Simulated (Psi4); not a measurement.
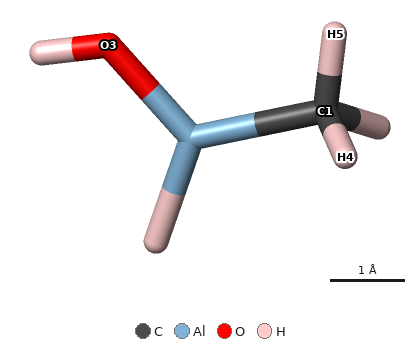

Figure 1. The input geometry (stick view, seen at a tilt; atoms are numbered from 1 in the order of the input). Sticks mark near contacts.

Single-point calculation of CH$_{5}$AlO

The run: single-point calculation of CH$_{5}$AlO. Method and program: wB97X-D/aug-cc-pVDZ, RKS (Psi4 1.11).

The geometry comes from this level: PBE0-D4/def2-TZVP.

### The input (job.py)
```python
import psi4

psi4.set_memory(1600000000)
psi4.set_num_threads(1)
psi4.core.set_output_file('ch5alo.out', False)

molecule = psi4.geometry("""
0 1
C     -0.777900     0.982200    -0.070900
Al     0.579700    -0.394200    -0.239900
O      0.544600    -1.676400     0.876800
H     -0.325100     1.954500     0.149300
H     -1.491400     0.755400     0.724300
H     -1.335700     1.105000    -1.004800
H      1.716800    -0.394500    -1.350200
H      1.181200    -2.389100     0.859500
units angstrom
symmetry c1
""")

psi4.set_options({
    'basis': 'aug-cc-pVDZ',
    'scf_type': 'df',
    'damping_percentage': 30,
})

e, wfn = psi4.energy("wb97x-d", return_wfn=True)
print('E =', round(e, 9))
```

Launch command:
```bash
python job.py
```

### The program's output
```
=> Loading Basis Set <=

    Name: AUG-CC-PVDZ
    Role: ORBITAL
    Keyword: BASIS

   => WB97X-D: Empirical Dispersion <=

    Chai and Head-Gordon Dispersion Correction

        s6 =       1.000000

         ---------------------------------------------------------
                                   SCF
                              RKS Reference
                        1 Threads,   1525 MiB Core
         ---------------------------------------------------------

  ==> Geometry <==

    Molecular point group: c1
    Full point group: C1

    Geometry (in Angstrom), charge = 0, multiplicity = 1:

       Center              X                  Y                   Z               Mass
    ------------   -----------------  -----------------  -----------------  -----------------
         C           -1.023853462084     1.392497261047    -0.172105450793    12.000000000000
         AL           0.333746537916     0.016097261047    -0.341105450793    26.981538530000
         O            0.298646537916    -1.266102738953     0.775594549207    15.994914619570
         H           -0.571053462084     2.364797261047     0.048094549207     1.007825032230
         H           -1.737353462084     1.165697261047     0.623094549207     1.007825032230
         H           -1.581653462084     1.515297261047    -1.106005450793     1.007825032230
         H            1.470846537916     0.015797261047    -1.451405450793     1.007825032230
         H            0.935246537916    -1.978802738953     0.758294549207     1.007825032230

  Running in c1 symmetry.

  Rotational constants: A =      0.82935  B =      0.19418  C =      0.16203 [cm^-1]
  Rotational constants: A =  24863.42602  B =   5821.29661  C =   4857.40620 [MHz]
  Nuclear repulsion =   98.976519589456259

  Charge       = 0
  Multiplicity = 1
  Electrons    = 32
  Nalpha       = 16
  Nbeta        = 16

  ==> Algorithm <==

  SCF Algorithm Type is DF.
  DIIS enabled.
  MOM disabled.
  Fractional occupation disabled.
  Guess Type is SAD.
  Energy threshold   = 1.00e-06
  Density threshold  = 1.00e-06
  Integral threshold = 1.00e-12

  ==> Primary Basis <==

  Basis Set: AUG-CC-PVDZ
    Blend: AUG-CC-PVDZ
    Number of shells: 54
    Number of basis functions: 118
    Number of Cartesian functions: 124
    Spherical Harmonics?: true
    Max angular momentum: 2

  ==> DFT Potential <==

   => LibXC <=

    Version 7.1.2

   => Composite Functional: WB97X-D <=

    wB97X-D Hyb-GGA Exchange-Correlation Functional

    Deriv               =              1
    GGA                 =           TRUE
    Meta                =          FALSE

    Exchange Hybrid     =           TRUE
    MP2 Hybrid          =          FALSE

   => Exchange-Correlation Functionals <=

    1.0000   wB97X-D range-separated functional

   => Exact (HF) Exchange <=

    0.7780            HF,LR [omega = 0.2000]
    0.2220               HF

   => LibXC Density Thresholds  <==

    XC_HYB_GGA_XC_WB97X_D:  1.00E-14

   => Molecular Quadrature <=

    Radial Scheme          =       TREUTLER
    Pruning Scheme         =           NONE
    Nuclear Scheme         =       TREUTLER

    Blocking Scheme        =         OCTREE
    BS radius alpha        =              1
    Pruning alpha          =              1
    Radial Points          =             75
    Spherical Points       =            302
    Total Points           =         175334
    Total Blocks           =           1355
    Max Points             =            256
    Max Functions          =            118
    Weights Tolerance      =       1.00E-15

   => Loading Basis Set <=

    Name: (AUG-CC-PVDZ AUX)
    Role: JKFIT
    Keyword: DF_BASIS_SCF

  ==> Integral Setup <==

  DFHelper Memory: AOs need 0.147 GiB; user supplied 0.578 GiB.
  SCF_SUBTYPE=INCORE selected. In-core MEM_DF algorithm will be used.
  Using in-core AOs.

  ==> MemDFJK: Density-Fitted J/K Matrices <==

    J tasked:                   Yes
    K tasked:                   Yes
    wK tasked:                  Yes
    Omega:                2.000E-01
    Memory [MiB]:               592
    Algorithm:                 Core
    Schwarz Cutoff:           1E-12
    Mask sparsity (%):       0.0000
    Fitting Condition:        1E-10

   => Auxiliary Basis Set <=

  Basis Set: (AUG-CC-PVDZ AUX)
    Blend: AUG-CC-PVDZ-JKFIT
    Number of shells: 156
    Number of basis functions: 460
    Number of Cartesian functions: 527
    Spherical Harmonics?: true
    Max angular momentum: 3

  Cached 100.0% of DFT collocation blocks in 0.539 [GiB].

  Minimum eigenvalue in the overlap matrix is 3.1676532241E-04.
  Reciprocal condition number of the overlap matrix is 3.2202037073E-05.
    Using symmetric orthogonalization.

  ==> Pre-Iterations <==

  SCF Guess: Superposition of Atomic Densities via on-the-fly atomic UHF (no occupation information).

   -------------------------
    Irrep   Nso     Nmo
   -------------------------
     A        118     118
   -------------------------
    Total     118     118
   -------------------------

  ==> Iterations <==

                           Total Energy        Delta E     RMS |[F,P]|

   @DF-RKS iter SAD:  -357.76454209949225   -3.57765e+02   0.00000e+00
   @DF-RKS iter   1:  -358.40883270838424   -6.44291e-01   7.91261e-03 DIIS/ADIIS
   @DF-RKS iter   2:  -358.32716304403277    8.16697e-02   8.94209e-03 DIIS/ADIIS/DAMP=30%
   @DF-RKS iter   3:  -357.60055800092090    7.26605e-01   1.18459e-03 DIIS/ADIIS/DAMP=30%
   @DF-RKS iter   4:  -358.57473946988540   -9.74181e-01   1.36327e-03 DIIS/ADIIS/DAMP=30%
   @DF-RKS iter   5:  -358.67808298909966   -1.03344e-01   7.43233e-04 DIIS/ADIIS/DAMP=30%
   @DF-RKS iter   6:  -358.68332381438222   -5.24083e-03   1.43191e-04 DIIS/ADIIS/DAMP=30%
   @DF-RKS iter   7:  -358.77032193117958   -8.69981e-02   1.51609e-04 DIIS/ADIIS/DAMP=30%
   @DF-RKS iter   8:  -358.77936370290774   -9.04177e-03   8.38685e-05 DIIS/DAMP=30%
   @DF-RKS iter   9:  -358.78514791564430   -5.78421e-03   5.09099e-05 DIIS/DAMP=30%
   @DF-RKS iter  10:  -358.78783230690141   -2.68439e-03   2.58517e-05 DIIS/DAMP=30%
   @DF-RKS iter  11:  -358.78966774168606   -1.83543e-03   1.39250e-05 DIIS/DAMP=30%
   @DF-RKS iter  12:  -358.79057763951414   -9.09898e-04   6.31561e-06 DIIS/DAMP=30%
   @DF-RKS iter  13:  -358.79135051601020   -7.72876e-04   3.47571e-06 DIIS/DAMP=30%
   @DF-RKS iter  14:  -358.79155776648042   -2.07250e-04   1.11829e-06 DIIS/DAMP=30%
   @DF-RKS iter  15:  -358.79182723176183   -2.69465e-04   6.65519e-07 DIIS/DAMP=30%
   @DF-RKS iter  16:  -358.79188732759366   -6.00958e-05   2.29015e-07 DIIS/DAMP=30%
   @DF-RKS iter  17:  -358.79194052015220   -5.31926e-05   1.46174e-07 DIIS/DAMP=30%
   @DF-RKS iter  18:  -358.79194741782283   -6.89767e-06   2.19010e-08 DIIS/DAMP=30%
   @DF-RKS iter  19:  -358.79196703711978   -1.96193e-05   5.61690e-08 DIIS/DAMP=30%
   @DF-RKS iter  20:  -358.79196505163566    1.98548e-06   3.55996e-08 DIIS/DAMP=30%
   @DF-RKS iter  21:  -358.79196533027465   -2.78639e-07   2.11332e-08 DIIS/DAMP=30%
  Energy and wave function converged.

  ==> Post-Iterations <==

   Electrons on quadrature grid:
      Ntotal   =   31.9999994513 ; deviation = -5.487e-07

    Orbital Energies [Eh]
    ---------------------

    Doubly Occupied:

       1A    -56.194693     2A    -19.251365     3A    -10.269709
       4A     -4.248322     5A     -2.791954     6A     -2.786044
       7A     -2.783748     8A     -1.073297     9A     -0.778062
      10A     -0.586160    11A     -0.483642    12A     -0.478156
      13A     -0.462339    14A     -0.410103    15A     -0.407787
      16A     -0.363942

    Virtual:

      17A      0.027175    18A      0.029822    19A      0.034883
      20A      0.037080    21A      0.062660    22A      0.075080
      23A      0.075839    24A      0.079510    25A      0.086442
      26A      0.100906    27A      0.118024    28A      0.127070
      29A      0.141414    30A      0.160987    31A      0.167395
      32A      0.174598    33A      0.176763    34A      0.192947
      35A      0.198376    36A      0.208692    37A      0.226505
      38A      0.255339    39A      0.259616    40A      0.261359
      41A      0.281461    42A      0.286274    43A      0.320540
      44A      0.333029    45A      0.335844    46A      0.350201
      47A      0.380126    48A      0.381473    49A      0.387081
      50A      0.388247    51A      0.402260    52A      0.421379
      53A      0.433933    54A      0.458715    55A      0.469807
      56A      0.475973    57A      0.502231    58A      0.520506
      59A      0.521505    60A      0.541005    61A      0.549281
      62A      0.558458    63A      0.577080    64A      0.598642
      65A      0.618424    66A      0.626936    67A      0.668289
      68A      0.680797    69A      0.700614    70A      0.713220
      71A      0.761700    72A      0.787016    73A      0.792180
      74A      0.827601    75A      0.885150    76A      0.910801
      77A      0.933329    78A      0.960434    79A      0.987676
      80A      1.026209    81A      1.073181    82A      1.118650
      83A      1.124366    84A      1.148307    85A      1.245105
      86A      1.250860    87A      1.280510    88A      1.389315
      89A      1.466504    90A      1.597398    91A      1.597652
      92A      1.655077    93A      1.724008    94A      1.778338
      95A      1.833812    96A      1.856762    97A      1.860973
      98A      1.907836    99A      1.938025   100A      1.982754
     101A      1.998629   102A      2.030487   103A      2.095282
     104A      2.135597   105A      2.212782   106A      2.245138
     107A      2.327379   108A      2.403948   109A      2.481484
     110A      2.593974   111A      2.689526   112A      2.704090
     113A      2.779435   114A      3.392333   115A      3.429122
     116A      3.440735   117A      3.501600   118A      3.958890

    Final Occupation by Irrep:
              A
    DOCC [    16 ]
    NA   [    16 ]
    NB   [    16 ]

  @DF-RKS Final Energy:  -358.79196533027465

   => Energetics <=

    Nuclear Repulsion Energy =             98.9765195894562595
    One-Electron Energy =                -692.1193165513755048
    Two-Electron Energy =                 258.7810434574452643
    DFT Exchange-Correlation Energy =     -24.4285056905219058
    Empirical Dispersion Energy =          -0.0017061352788041
    VV10 Nonlocal Energy =                  0.0000000000000000
    Total Energy =                       -358.7919653302746497

Computation Completed

Properties will be evaluated at   0.000000,   0.000000,   0.000000 [a0]

Properties computed using the SCF density matrix

 Multipole Moments:

 ------------------------------------------------------------------------------------
     Multipole            Electronic (a.u.)      Nuclear  (a.u.)        Total (a.u.)
 ------------------------------------------------------------------------------------

 L = 1.  Multiply by 2.5417464519 to convert [e a0] to [Debye]
 Dipole X            :          1.8747047           -1.6992621            0.1754426
 Dipole Y            :         -2.8483925            2.8690055            0.0206130
 Dipole Z            :          0.5507424           -0.7373228           -0.1865805
 Magnitude           :                                                    0.2569383

 ------------------------------------------------------------------------------------

	total time  =         14 seconds =       0.23 minutes
```

### Standard output
```
E = -358.79196533
```

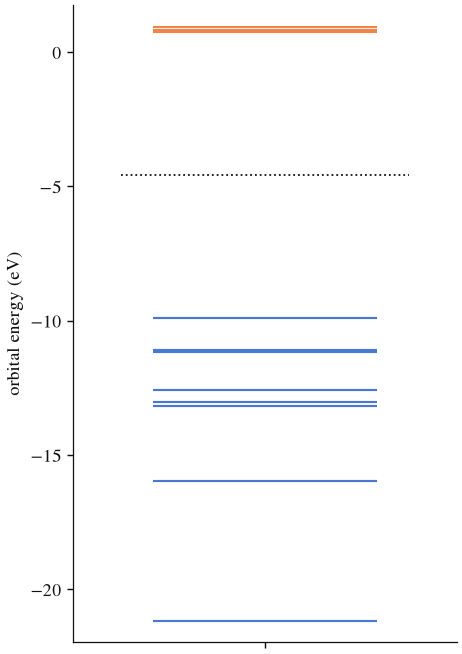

Figure 2. Orbital energies near the frontier; the dotted line parts filled from empty levels, and levels within 0.02 eV of each other stand side by side. Highest filled −9.90 eV, lowest empty 0.74 eV, 10.64 eV apart.

### Results in brief

- outcome: converged
- total energy: −358.791965 hartree
- dispersion energy: −0.001706 hartree
- basis functions: 118
- HOMO: −9.90 eV
- LUMO: 0.74 eV
- dipole moment: 0.65 D
- hardware: 1 thread of Intel Xeon (Sapphire Rapids), 16 GiB of memory available, shared host
- wall time: 15 s
- peak memory: 0.94 GiB
